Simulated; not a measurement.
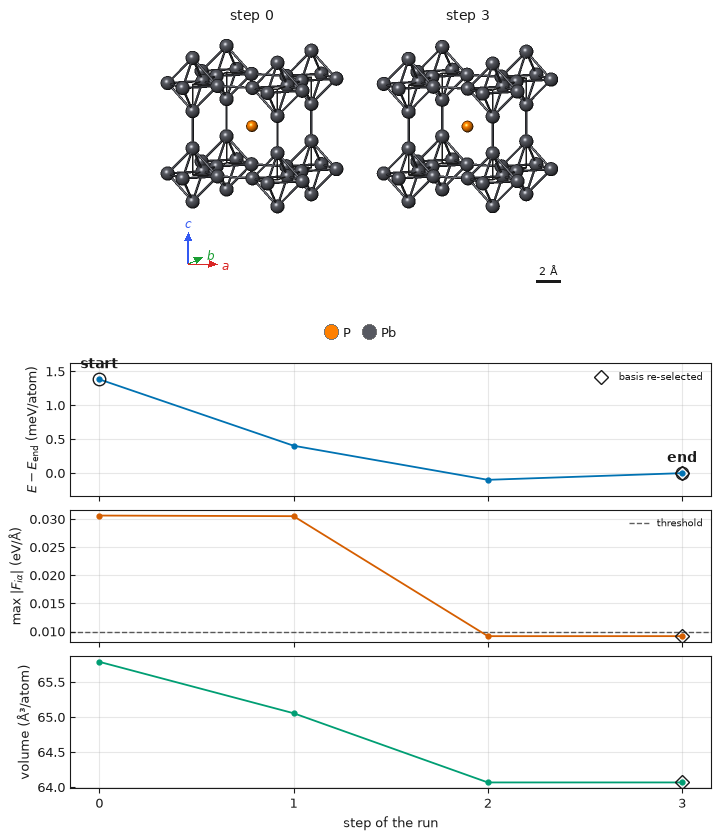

First and last geometry of a relaxation of crystalline PPb6 (a generated structure, set up in Pm-3m), with the history of the run. The picture is a ball-and-stick view of the cell of the calculation, seen slightly off an axis.

Computed with DFT PBE, scalar-relativistic, plane waves, PAW. (plane-wave cutoff 420 eV; k-point mesh 6 × 6 × 6; occupations gaussian; smearing width 0.1 eV; no spin polarisation; cell and atoms relaxed; force threshold 0.01 eV/Å; at most 80 steps)

**Read the history and describe the run.**

It converged. Over 2 accepted moves (3 points after the start) the energy falls by 1.4 meV per atom. The largest force component goes from 0.031 to 0.0092 eV/Å. Pressure: −0.28 GPa at the start and 0.01 GPa at the end. The SCF was repeated once at an unchanged geometry on a basis and grid sized afresh for the cell, which shifted the energy by 0.1 meV per atom at most. The largest moves relative to the cell, 0.008 Å, are those of Pb atoms. P stays in place. Cell: a = b = c 7.722 → 7.654 Å (−0.9 %). Volume −2.6 %. Near-neighbour distances that change, for instance: Pb–Pb 3.180 → 3.136 Å, Pb–Pb 3.212 → 3.195 Å. The space group stays Pm-3m (No. 221). The run took 3.1 min on 1 thread of Arm Neoverse V1, on a shared host, peak memory 0.76 GiB.
